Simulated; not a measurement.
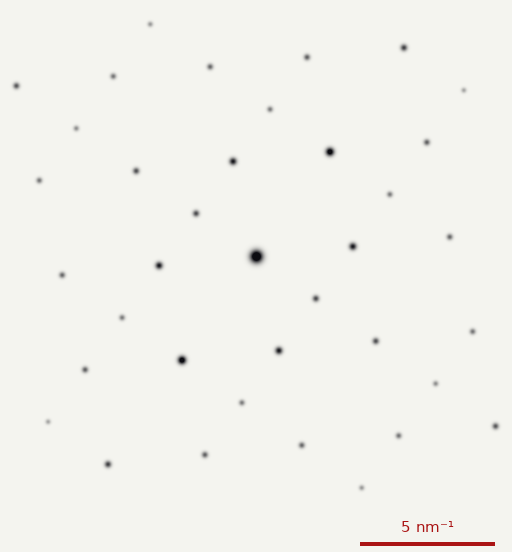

Simulated selected-area electron diffraction pattern (80 kV, kinematic approximation, thin crystal, B = 0.3 Å² for all atoms).

Phase: HgAsCO, space group P4/nmm (No. 129), a = 4.173 Å, c = 7.342 Å. Structure: the end point of a relaxation with the program, DFT, PAW plane waves, pbe; the starting structure was generated, so it need not be a known form of this composition.

**Determine the zone axis from the geometry of the pattern.**

The spots form a rectangular net whose two shortest vectors correspond to d = 4.17 Å and 3.63 Å, 90.0° apart. They index as 0 1 0 (itself extinct) and 1 0 -1, so the zone axis is ±[101] (or an equivalent direction of <101>).

**Which reflections of this zone are missing, and why?**

A screw axis and a glide plane both extinguish reflections such as 0 1 0, 0 3 0; reflections such as 2 -1 -2, 2 1 -2 are allowed by the space group alone, but for these atoms absent or too weak to see. In a thicker crystal double diffraction can put intensity into those places emptied by glide planes or screw axes that lie on the net of the visible spots, but never into those emptied by centring.

**List the strongest reflections.**

Strongest reflections with d > 1.12 Å, one of each family (|F|² from tabulated Gaussian fits of the electron scattering factors, times a small damping for the curvature of the Ewald sphere):

```
   hkl  d (Å)  I (strongest = 100)
 0 2 0  2.086                  100
1 1 -1  2.738                   41
1 0 -1  3.628                   17
2 0 -2  1.814                   15
1 3 -1  1.299                   11
2 2 -2  1.369                    9
```

The run behind this (8 atoms in its input) took 3.4 min on 2 threads of Intel Xeon 6975P-C (Granite Rapids), with a peak memory of 0.61 GiB. Command: `dft run input.yaml --threads 2 --pin off --max-ram 2560MiB --backend cpu --events-out ev --progress --plain --runs-dir out`. The host was shared, so the time is rough. The program was a development build.
